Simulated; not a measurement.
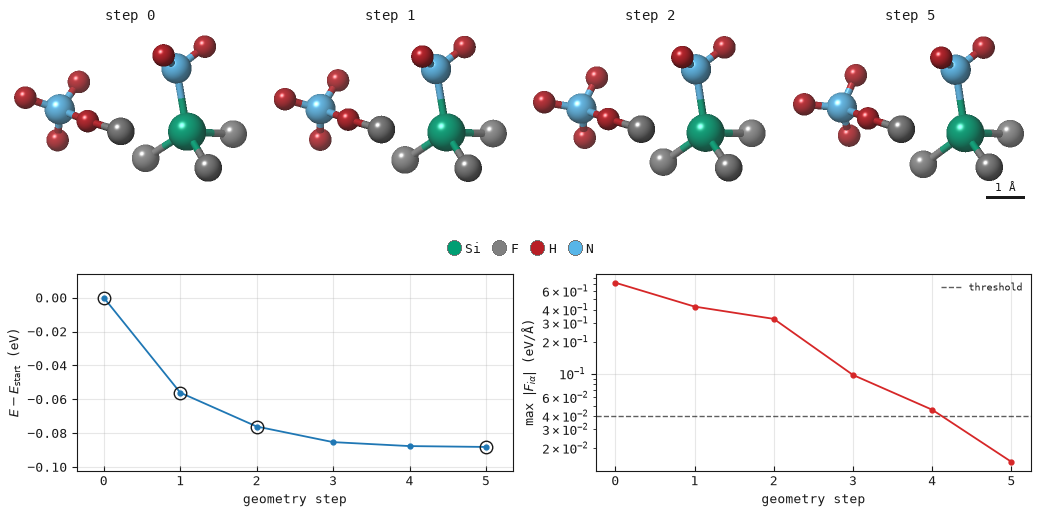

Frames of a constrained relaxation of SiN2H6F4, marked on the history of the run. The picture is a ball-and-stick view, seen face on.

The reaction that was planned forms Si1–N7, H6–N9, F2–H8 and breaks Si1–F2, H6–N7, H8–N9 (atoms numbered from 1 in input order).

Theory: RKS PBE0-D4/def2-SVP. (held fixed: the distance between atoms 1 (Si) and 7 (N), the distance between atoms 6 (H) and 9 (N), the distance between atoms 2 (F) and 8 (H), the distance between atoms 1 (Si) and 2 (F), the distance between atoms 6 (H) and 7 (N), the distance between atoms 8 (H) and 9 (N), counting from 1; force threshold 0.04 eV/Å; at most 150 steps)

**Describe the path.**

Over 5 geometry steps the energy falls by 0.088 eV. Largest force component left free by the constraints: 0.72 eV/Å at the start, 0.015 eV/Å at the end. The atom that moves furthest after the best rigid fit is an H atom (0.34 Å). Largest moves by element: H 0.34 Å, F 0.18 Å, N 0.07 Å, Si 0.07 Å. Some distances before and after: F–Si 1.585 → 1.605 Å, F–Si 1.609 → 1.628 Å, H–N 1.015 → 1.022 Å. Bond angles that change, for instance: F–Si–N 111.1° → 116.0°, H–N–H 109.8° → 113.2°, F–Si–N 127.6° → 124.2°. From step 0 to 1: an H atom moves most (0.07 Å), energy −0.056 eV. From step 1 to 2: an H atom moves most (0.14 Å), energy −0.020 eV. From step 2 to 5: an H atom moves most (0.13 Å), energy −0.012 eV.

```csv
step,"E − E(0), eV","largest force component, eV/Å"
0,0.0000,0.7190
1,-0.0561,0.4284
2,-0.0761,0.3282
3,-0.0853,0.0973
4,-0.0876,0.0457
5,-0.0881,0.0148
```

Time and hardware: the PBE0-D4/def2-SVP run behind this (13 atoms in its input) needed 17 s on 4 threads of AMD EPYC 7R13. Command: `dft run in.yaml --threads 4 --pin off --events-out ev --progress --plain --max-ram 41984MiB --backend cpu`. The host was shared, so the time is rough. The program was a development build.
